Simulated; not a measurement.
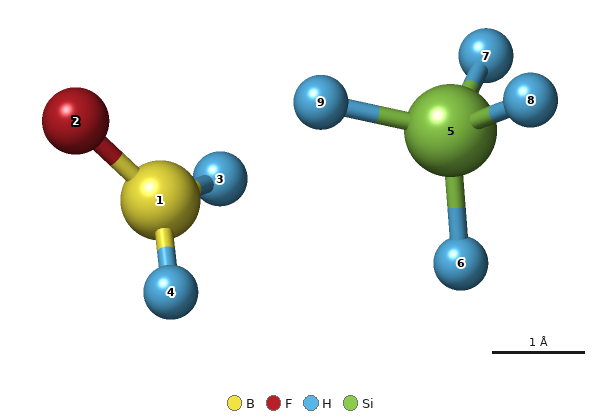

The structure as given in the input (ball-and-stick view, seen at a tilt; atoms are numbered from 1 in the order of the input). Bond lengths as drawn: B–F 1.32 Å, B–H 1.21 Å and H–Si 1.49 to 1.50 Å.

**Nudged elastic band of BSiH$_{6}$F**

The run: nudged elastic band of BSiH$_{6}$F. Method and program: RKS PBE0-D4/def2-SVP.

One setting was made poor on purpose. It belongs to a series of runs on one base structure; here: band between the two ends. Figures and captions count atoms from 1; the log counts them from 0 in places.

The program's output
```
Engine: dft, x86_64-unknown-linux-gnu
Functional definition: PBE0
  parameter a = 0.25
  parameter kappa = 0.804
  parameter beta = 0.06672455060314922
  exchange = (1 - a)*pbe_x(kappa = kappa, mu = beta*pi^2/3) + a*exact_x
  correlation = pbe_c(beta = beta)
809 factors; integrals over basis functions are off by at most 3.1e-4 eV
mean field evaluation 1: about -11355.6512 eV, gradient 2.1e1 eV
mean field evaluation 2: about -11355.3585 eV, gradient 2.7e1 eV
mean field evaluation 4: about -11356.4465 eV, gradient 5.2e-1 eV
mean field evaluation 8: about -11356.4734 eV, gradient 1.4e-2 eV
mean field -11356.47340841 eV, -417.3427000648 hartree, gradient 6.4e-6 eV, S^2 0.000000; 0 other end points of the search recorded, 0 dependent functions left out
the calculation of the forces begins
reference -11356.47343495 eV, -417.3427010402 hartree; 17, 17 occupied and 59, 59 virtual orbitals, 809 factors
811 factors; integrals over basis functions are off by at most 1.1e-3 eV
mean field evaluation 16: about -11354.1164 eV, gradient 2.0e1 eV
mean field -11354.97192529 eV, -417.2875215781 hartree, gradient 1.5e-5 eV, S^2 0.000000; 0 other end points of the search recorded, 0 dependent functions left out
[... from here on the field's lines of each further geometry are left out, up to the last ...]
NEB iter   1: max|band force component| = 7.701e0 eV/Å  barrier→ = 4.6658 eV  barrier← = 3.1819 eV  Δτ_max = 0.1923 Å  (69 SCF iters)
NEB iter   2: max|band force component| = 4.708e0 eV/Å  barrier→ = 3.3064 eV  barrier← = 1.8225 eV  Δτ_max = 0.1960 Å  (28 SCF iters)
NEB iter   3: max|band force component| = 3.624e0 eV/Å  barrier→ = 3.1954 eV  barrier← = 1.7116 eV  Δτ_max = 0.2000 Å  (26 SCF iters)
NEB iter   4: max|band force component| = 3.059e0 eV/Å  barrier→ = 2.9238 eV  barrier← = 1.4399 eV  Δτ_max = 0.1715 Å  (27 SCF iters)
NEB iter   5: max|band force component| = 3.256e0 eV/Å  barrier→ = 2.3677 eV  barrier← = 0.8838 eV  Δτ_max = 0.0855 Å  (28 SCF iters)
NEB iter   6: max|band force component| = 2.493e0 eV/Å  barrier→ = 1.8483 eV  barrier← = 0.3644 eV  Δτ_max = 0.0846 Å  (27 SCF iters)
NEB iter   7: max|band force component| = 1.715e0 eV/Å  barrier→ = 1.4839 eV  barrier← = 0.0000 eV  Δτ_max = 0.1747 Å  (27 SCF iters)
NEB iter   8: max|band force component| = 1.768e0 eV/Å  barrier→ = 1.4839 eV  barrier← = 0.0000 eV  Δτ_max = 0.1718 Å  (32 SCF iters)
NEB iter   9: max|band force component| = 8.379e-1 eV/Å  barrier→ = 1.4839 eV  barrier← = 0.0000 eV  Δτ_max = 0.1969 Å  (25 SCF iters)
NEB iter  10: max|band force component| = 5.645e-1 eV/Å  barrier→ = 1.4839 eV  barrier← = 0.0000 eV  Δτ_max = 0.1180 Å  (25 SCF iters)
NEB iter  11: max|band force component| = 2.938e-1 eV/Å  barrier→ = 1.4839 eV  barrier← = 0.0000 eV  Δτ_max = 0.1201 Å  (26 SCF iters)
NEB iter  12: max|band force component| = 3.930e-1 eV/Å  barrier→ = 1.4839 eV  barrier← = 0.0000 eV  Δτ_max = 0.0369 Å  (25 SCF iters)
NEB iter  13: max|band force component| = 6.883e-2 eV/Å  barrier→ = 1.4839 eV  barrier← = 0.0000 eV  Δτ_max = 0.0150 Å  (28 SCF iters)
the calculation of the forces begins
reference -11356.06562684 eV, -417.3277143685 hartree; 17, 17 occupied and 59, 59 virtual orbitals, 809 factors
809 factors; integrals over basis functions are off by at most 1.0e-3 eV
mean field -11356.06560137 eV, -417.3277134327 hartree, gradient 6.4e-6 eV, S^2 0.000000; 1 other end points of the search recorded, 0 dependent functions left out
the calculation of the forces begins
reference -11356.06562684 eV, -417.3277143685 hartree; 17, 17 occupied and 59, 59 virtual orbitals, 809 factors
NEB iter  14: max|band force component| = 1.915e-2 eV/Å  barrier→ = 1.4839 eV  barrier← = 0.0000 eV  Δτ_max = 0.0000 Å  (51 SCF iters)
```

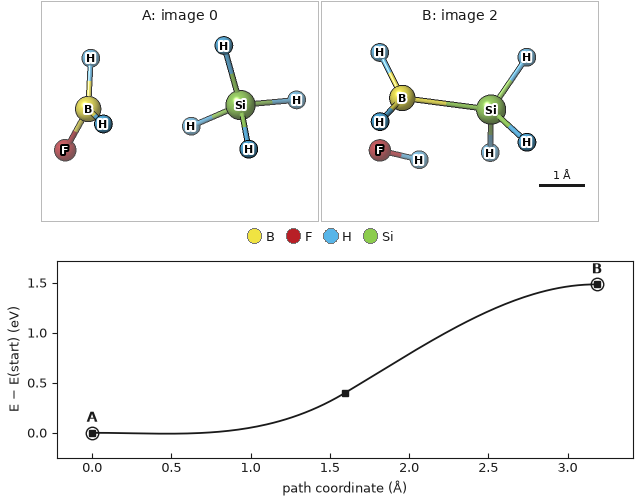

Images of the last band (counted from 0; ball-and-stick, seen at a tilt) above the energy along the path; the line is a cubic interpolation that uses the forces. No image lies above both ends; the end is 1.484 eV above the start. The path is 3.19 Å long. The band converged in 14 iterations.

```
Total energy: -11355.07898058 eV, -417.2914557875 hartree
Atom 0 at     0.100748    -0.334165    -0.085186 Å, force    -0.013548     0.012591    -0.015479 eV/Å
Atom 1 at    -0.221947     0.283277     1.605051 Å, force     0.000886    -0.029688     0.011435 eV/Å
Atom 2 at     1.141689     0.228659    -0.327244 Å, force    -0.007998    -0.003782     0.001688 eV/Å
Atom 3 at    -0.899260     0.046099    -0.648277 Å, force     0.021511    -0.006340     0.010603 eV/Å
Atom 4 at     0.169477    -2.280363     0.483566 Å, force    -0.000689    -0.021763     0.003197 eV/Å
Atom 5 at    -0.873979    -3.211814    -0.048224 Å, force     0.012020     0.011355     0.005124 eV/Å
Atom 6 at     1.490341    -2.983336     0.462588 Å, force    -0.012923     0.007459    -0.001278 eV/Å
Atom 7 at    -0.164867    -2.163246     1.984088 Å, force     0.003598     0.003628    -0.007557 eV/Å
Atom 8 at    -0.257904    -0.569508     2.031040 Å, force    -0.002856     0.026539    -0.007734 eV/Å
Dipole moment:    -0.042195    -0.114257     0.277432 e Å
this run last wrote the band of iteration 14 to [file]
```

The last band as extended XYZ (Å, eV, eV/Å)
```
9
Properties=species:S:1:pos:R:3:forces:R:3 image=0 energy=-11356.56282
B    -0.0296    0.5336   -0.0571    0.0023  -0.0045   0.0052
F     0.1806    1.4773    0.8389    0.0021   0.0001  -0.0012
H     0.9365   -0.0042   -0.5495    0.0037  -0.0024  -0.0036
H    -1.1721    0.2911   -0.3689   -0.0085   0.0054  -0.0008
Si    0.1160   -2.6652    1.1147    0.0029   0.0046   0.0067
H    -0.5906   -2.8393   -0.1870    0.0013  -0.0011  -0.0012
H     1.5802   -2.8819    0.9337    0.0002   0.0011  -0.0004
H    -0.4233   -3.6247    2.1219   -0.0004  -0.0022  -0.0026
H    -0.1135   -1.2711    1.6108   -0.0035  -0.0011  -0.0020
9
Properties=species:S:1:pos:R:3:forces:R:3 image=1 energy=-11356.16592
B     0.0489    0.1632    0.1915   -0.0607   0.4172   0.2324
F    -0.1988    0.9211    1.2896    0.0188   0.5213  -0.2733
H     1.2000    0.0819   -0.1852    0.0007  -0.1127   0.0651
H    -0.8659   -0.0264   -0.5830   -0.0253  -0.0831   0.0689
Si    0.0825   -2.4544    0.8693   -0.0812  -0.1371   0.3092
H    -0.9006   -2.9764   -0.1181   -0.0014   0.1868   0.0009
H     1.4754   -2.8115    0.4928    0.0021   0.1600   0.0004
H    -0.2454   -2.8760    2.2448   -0.0202  -0.5911   0.2430
H    -0.1118   -1.0058    1.2555    0.1671  -0.3614  -0.6465
9
Properties=species:S:1:pos:R:3:forces:R:3 image=2 energy=-11355.07896
B     0.1007   -0.3342   -0.0852   -0.0135   0.0126  -0.0155
F    -0.2219    0.2833    1.6051    0.0009  -0.0297   0.0114
H     1.1417    0.2287   -0.3272   -0.0080  -0.0038   0.0017
H    -0.8993    0.0461   -0.6483    0.0215  -0.0063   0.0106
Si    0.1695   -2.2804    0.4836   -0.0007  -0.0218   0.0032
H    -0.8740   -3.2118   -0.0482    0.0120   0.0114   0.0051
H     1.4903   -2.9833    0.4626   -0.0129   0.0075  -0.0013
H    -0.1649   -2.1632    1.9841    0.0036   0.0036  -0.0076
H    -0.2579   -0.5695    2.0310   -0.0029   0.0265  -0.0077
```

This output came from the following input.

Input
```yaml
crystal:
  periodic: [false, false, false]
  atoms:
    - { symbol: B, position_ang: [-0.029562, 0.533618, -0.057131] }
    - { symbol: F, position_ang: [0.180601, 1.477302, 0.838909] }
    - { symbol: H, position_ang: [0.936545, -0.004162, -0.549502] }
    - { symbol: H, position_ang: [-1.172142, 0.29111, -0.368851] }
    - { symbol: Si, position_ang: [0.116031, -2.665177, 1.114658] }
    - { symbol: H, position_ang: [-0.590618, -2.839344, -0.187031] }
    - { symbol: H, position_ang: [1.580201, -2.881939, 0.933714] }
    - { symbol: H, position_ang: [-0.423279, -3.624675, 2.121862] }
    - { symbol: H, position_ang: [-0.113479, -1.271131, 1.610774] }
basis:
  gaussian: { orbitals: def2-SVP }
hamiltonian:
  xc: pbe0
  dispersion: d4
neb:
  order_check: false
  images: 1
  f_tol: 0.05
  max_iterations: 60
  climbing: false
  final_atoms:
    - { symbol: B, position_ang: [0.10074831, -0.33416499, -0.08518573] }
    - { symbol: F, position_ang: [-0.22194748, 0.28327683, 1.605051] }
    - { symbol: H, position_ang: [1.14168857, 0.22865933, -0.32724377] }
    - { symbol: H, position_ang: [-0.89925961, 0.04609857, -0.64827679] }
    - { symbol: Si, position_ang: [0.1694769, -2.28036325, 0.483566] }
    - { symbol: H, position_ang: [-0.87397873, -3.21181444, -0.04822384] }
    - { symbol: H, position_ang: [1.49034083, -2.98333587, 0.46258782] }
    - { symbol: H, position_ang: [-0.16486708, -2.16324596, 1.98408772] }
    - { symbol: H, position_ang: [-0.25790372, -0.56950822, 2.03103959] }
  initial_path:
    images:
      - { positions_ang: [[-0.029562, 0.533618, -0.057131], [0.180601, 1.477302, 0.838909], [0.936545, -0.004162, -0.549502], [-1.172142, 0.29111, -0.368851], [0.116031, -2.665177, 1.114658], [-0.590618, -2.839344, -0.187031], [1.580201, -2.881939, 0.933714], [-0.423279, -3.624675, 2.121862], [-0.113479, -1.271131, 1.610774]] }
      - { positions_ang: [[-0.01386829, 0.00109763, 0.00361002], [-0.00322746, -0.00326726, 1.67357042], [1.01278496, 0.01111957, -0.59791963], [-1.04810392, -0.00581401, -0.5848321], [0.10213755, -2.13300519, 0.70680963], [-0.68646505, -2.98233572, -0.18110654], [1.49346359, -2.57557781, 0.69338737], [-0.42498563, -2.2280515, 2.06495212], [0.05256227, -1.0685637, 1.6789307]] }
      - { positions_ang: [[0.10074831, -0.33416499, -0.08518573], [-0.22194748, 0.28327683, 1.605051], [1.14168857, 0.22865933, -0.32724377], [-0.89925961, 0.04609857, -0.64827679], [0.1694769, -2.28036325, 0.483566], [-0.87397873, -3.21181444, -0.04822384], [1.49034083, -2.98333587, 0.46258782], [-0.16486708, -2.16324596, 1.98408772], [-0.25790372, -0.56950822, 2.03103959]] }
```

Run as:
```bash
dft run input.yaml --threads 1 --pin off --max-ram 2048MiB --backend cpu --events-out ev --progress --plain --runs-dir out
```

Results in brief

| quantity | value |
| --- | --- |
| outcome | converged |
| highest image above the start | 1.484 eV |
| highest image above the end | 0.000 eV |
| hardware | 1 thread of Intel Xeon (Sapphire Rapids), 64 GiB of memory available, shared host |
| wall time | 31 s |
| peak memory | 0.18 GiB |

Remarks

A deliberately poor setting: few images. Whether the highest image is a saddle point, and of what order, was not checked.
